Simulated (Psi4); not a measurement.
# ZnH2 (SMILES [H][Zn][H]): CAM-B3LYP/def2-TZVPPD

Aim: the vertical electron affinity of ZnH2 at CAM-B3LYP/def2-TZVPPD, from 2 runs. 

The calculation is run with Psi4 1.11.

1 further run of the same task is left out (set aside as unsound or not needed).

## 1. The molecule

ZnH2: 3 atoms, total charge 0, spin state singlet. SMILES: `[H][Zn][H]`. The shape comes from GFN2-xTB, which is rough for such elements, and wasn't checked as a minimum.

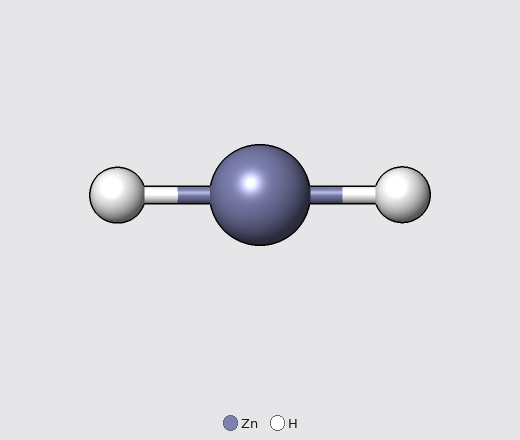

Viewed from a chosen angle; zinc blue, hydrogen white.

## 2. Energy and forces at CAM-B3LYP/def2-TZVPPD

File h2zn.json:

```json
{
 "schema_name": "qcschema_input",
 "schema_version": 1,
 "molecule": {
  "schema_name": "qcschema_molecule",
  "schema_version": 2,
  "symbols": ["Zn", "H", "H"],
  "geometry": [0.00039684, 0.00022677, -0.00015118, -0.03424184, -0.04221648, 2.83251049, 0.03386389, 0.04198971, -2.83235931],
  "molecular_charge": 0,
  "molecular_multiplicity": 1,
  "fix_symmetry": "c1",
  "fix_com": true,
  "fix_orientation": true
 },
 "driver": "gradient",
 "model": {
  "method": "cam-b3lyp",
  "basis": "def2-TZVPPD"
 },
 "keywords": {
  "reference": "rks",
  "puream": true,
  "e_convergence": 1e-09,
  "d_convergence": 1e-08,
  "scf_type": "pk",
  "dft_radial_points": 99,
  "dft_spherical_points": 590
 }
}
```

On the command line:

```
$ psi4 --qcschema h2zn.json -n 1 --memory 1600MB
```

stdout:

```text
[...]
  Running in c1 symmetry.
[...]
  Nuclear repulsion =   21.355811382575062
[...]
  Multiplicity = 1
[...]
  Nalpha       = 16
  Nbeta        = 16
[...]
    Number of basis functions: 101
[...]
   @RKS iter   1: -1778.09007245461453   -6.31081e-01   4.09853e-02 ADIIS/DIIS
[...]
   @RKS iter  10: -1780.67542041192360   -2.16005e-11   9.40110e-09 DIIS
[...]
    Orbital Energies [Eh]
    ---------------------
    Doubly Occupied:
       1A   -347.348703     2A    -42.298200     3A    -37.278930
       4A    -37.278930     5A    -37.276703     6A     -4.917742
       7A     -3.310778     8A     -3.310778     9A     -3.305686
      10A     -0.606370    11A     -0.587661    12A     -0.587661
      13A     -0.583425    14A     -0.583425    15A     -0.415646
      16A     -0.349178
[...]
  @RKS Final Energy: -1780.67542041192360
   => Energetics <=
    Nuclear Repulsion Energy =             21.3558113825750624
    One-Electron Energy =               -2525.3323920457110034
    Two-Electron Energy =                 779.2970094096567664
    DFT Exchange-Correlation Energy =     -55.9958491584445497
    Empirical Dispersion Energy =           0.0000000000000000
    VV10 Nonlocal Energy =                  0.0000000000000000
    Total Energy =                      -1780.6754204119235965
[...]
 Multipole Moments:
 ------------------------------------------------------------------------------------
     Multipole            Electronic (a.u.)      Nuclear  (a.u.)        Total (a.u.)
 ------------------------------------------------------------------------------------
 L = 1.  Multiply by 2.5417464519 to convert [e a0] to [Debye]
 Dipole X            :         -0.0111827            0.0115272            0.0003446
 Dipole Y            :         -0.0063759            0.0065763            0.0002004
 Dipole Z            :          0.0042072           -0.0043842           -0.0001770
 Magnitude           :                                                    0.0004362
[...]
  -Total Gradient:
     Atom            X                  Y                   Z
    ------   -----------------  -----------------  -----------------
       1        0.000017272767     0.000010578596    -0.000076014211
       2        0.000110971148     0.000142598675    -0.009911258259
       3       -0.000128244014    -0.000153177332     0.009987272801
[...]
```

The result, in JSON:

```text
{
 "driver": "gradient",
 "model": {
  "method": "cam-b3lyp",
  "basis": "def2-TZVPPD"
 },
 "success": true,
 "return_result": [1.7272766640417158e-05, 1.0578595697258434e-05, -7.601421122768796e-05, 0.00011097114797114745, 0.00014259867477058258, -0.00991125825871754, -0.00012824401413310637, -0.00015317733152087477, 0.009987272801343108],
 "properties": {
  "calcinfo_nbasis": 101,
  "calcinfo_nmo": 101,
  "calcinfo_nalpha": 16,
  "calcinfo_nbeta": 16,
  "calcinfo_natom": 3,
  "nuclear_repulsion_energy": 21.355811382575062,
  "return_energy": -1780.6754204119236,
  "return_gradient": [1.7272766640417158e-05, 1.0578595697258434e-05, -7.601421122768796e-05, 0.00011097114797114745, 0.00014259867477058258, -0.00991125825871754, -0.00012824401413310637, -0.00015317733152087477, 0.009987272801343108],
  "scf_one_electron_energy": -2525.332392045711,
  "scf_two_electron_energy": 779.2970094096568,
  "scf_xc_energy": -55.99584915844455,
  "scf_dipole_moment": [0.0003445601632964205, 0.00020041547456392961, -0.00017704084758735084],
  "scf_total_energy": -1780.6754204119236,
  "scf_total_gradient": [1.7272766640417158e-05, 1.0578595697258434e-05, -7.601421122768796e-05, 0.00011097114797114745, 0.00014259867477058258, -0.00991125825871754, -0.00012824401413310637, -0.00015317733152087477, 0.009987272801343108],
  "scf_iterations": 10
 }
}
```

Wall time 16 s (1 thread of Intel Xeon 6975P-C (Granite Rapids), shared host); peak memory 0.76 GiB.

## 3. The doublet anion at the same level

File h2zn.xyz:

```xyz
3
H2Zn
Zn     0.000210     0.000120    -0.000080
H     -0.018120    -0.022340     1.498900
H      0.017920     0.022220    -1.498820
```

File h2zn.py:

```python
import psi4

psi4.set_memory(1600000000)
psi4.set_num_threads(1)
psi4.core.set_output_file('h2zn.out', False)

with open('h2zn.xyz') as f:
    atoms = ''.join(f.readlines()[2:])
m = psi4.geometry('-1 2\n' + atoms + 'symmetry c1')

psi4.set_options({
    'basis': 'def2-TZVPPD',
    'reference': 'uks',
    'puream': True,
    'e_convergence': 1e-09,
    'd_convergence': 1e-08,
    'scf_type': 'pk',
    'dft_radial_points': 99,
    'dft_spherical_points': 590,
    'maxiter': 200,
})

E, wfn = psi4.gradient("cam-b3lyp", return_wfn=True)
psi4.oeprop(wfn, "QUADRUPOLE", "LOWDIN_CHARGES", "MAYER_INDICES")
print('gradient / Eh bohr^-1')
print(E.np.round(6))
print(f'energy = {wfn.energy():.10f} Eh')
```

On the command line:

```
$ python h2zn.py
```

h2zn.out:

```text
[...]
  Running in c1 symmetry.
[...]
  Nuclear repulsion =   21.355811379207459
[...]
  Multiplicity = 2
[...]
  Nalpha       = 17
  Nbeta        = 16
[...]
    Number of basis functions: 101
[...]
   @UKS iter   1: -1777.65056172378127   -1.91570e-01   4.23060e-02 DIIS/ADIIS
[...]
   @UKS iter  47: -1780.65878231660190    8.15817e-10   9.24773e-09 DIIS
[...]
   @S^2 Observed:                7.509494920E-01
[...]
    Orbital Energies [Eh]
    ---------------------
    Alpha Occupied:
       1A   -347.170897     2A    -42.120610     3A    -37.101552
       4A    -37.100845     5A    -37.099544     6A     -4.739730
       7A     -3.133410     8A     -3.131012     9A     -3.128857
      10A     -0.430449    11A     -0.408705    12A     -0.408629
      13A     -0.407151    14A     -0.405063    15A     -0.249621
      16A     -0.183925    17A      0.037475
    Alpha Virtual:
      18A      0.121127    19A      0.135065    20A      0.176184
      21A      0.190144    22A      0.200218    23A      0.236127
      24A      0.302046    25A      0.312831    26A      0.317205
[...]
  @UKS Final Energy: -1780.65878231660190
   => Energetics <=
    Nuclear Repulsion Energy =             21.3558113792074593
    One-Electron Energy =               -2530.9533952541269173
    Two-Electron Energy =                 784.9800853266523291
    DFT Exchange-Correlation Energy =     -56.0412837683346154
    Empirical Dispersion Energy =           0.0000000000000000
    VV10 Nonlocal Energy =                  0.0000000000000000
    Total Energy =                      -1780.6587823166016733
[...]
  -Total Gradient:
     Atom            X                  Y                   Z
    ------   -----------------  -----------------  -----------------
       1        0.000001327301    -0.000074167597    -0.000008236694
       2       -0.000221785815    -0.012354598131     0.000004119464
       3        0.000220451440     0.012428766278     0.000004120163
[...]
 Multipole Moments:
 ------------------------------------------------------------------------------------
     Multipole            Electronic (a.u.)      Nuclear  (a.u.)        Total (a.u.)
 ------------------------------------------------------------------------------------
 L = 1.  Multiply by 2.5417464519 to convert [e a0] to [Debye]
 Dipole X            :         -0.0001849            0.0006922            0.0005073
 Dipole Y            :         -0.0004338            0.0002317           -0.0002021
 Dipole Z            :         -0.0003841            0.0000000           -0.0003841
 Magnitude           :                                                    0.0006676
 L = 2.  Multiply by 1.3450342976 to convert [e a0^2] to [Debye ang]
 Quadrupole XX       :        -36.4008554            0.0051106          -36.3957448
 Quadrupole XY       :         -0.1118786            0.2863409            0.1744622
[...]
```

On the terminal:

```text
gradient / Eh bohr^-1
[[ 1.0000e-06 -7.4000e-05 -8.0000e-06]
 [-2.2200e-04 -1.2355e-02  4.0000e-06]
 [ 2.2000e-04  1.2429e-02  4.0000e-06]]
energy = -1780.6587823166 Eh
```

Wall time 49 s (1 thread of Intel Xeon 6975P-C (Granite Rapids), shared host); peak memory 0.75 GiB.

## 4. Results

Level: CAM-B3LYP/def2-TZVPPD.

| quantity | value |
| --- | --- |
| singlet ZnH2: total energy | -1780.67542 Eh |
| singlet ZnH2: dipole moment | 0.00 D |
| singlet ZnH2: HOMO energy | -9.50 eV |
| singlet ZnH2: LUMO energy | -0.12 eV |
| singlet ZnH2: HOMO–LUMO gap | 9.39 eV |
| singlet ZnH2: largest force on an atom | 0.514 eV/Å |
| doublet anion: total energy | -1780.65878 Eh |
| doublet anion: HOMO energy (highest over α and β) | 1.02 eV |
| doublet anion: LUMO energy (lowest over α and β) | 3.19 eV |
| doublet anion: ⟨S²⟩ | 0.751 |
| doublet anion: largest force on an atom | 0.639 eV/Å |
| vertical electron affinity (to the doublet anion) | -0.453 eV |

The anion lies 0.45 eV (10.4 kcal/mol) above the neutral: the electron isn't bound at this level, and such a value depends on the basis. The largest force (singlet ZnH2) is 0.51 eV/Å: the shape isn't a stationary point for this species at this level. The HOMO (doublet anion) lies at positive energy, 1.02 eV; only total energies tell whether the electron is bound.
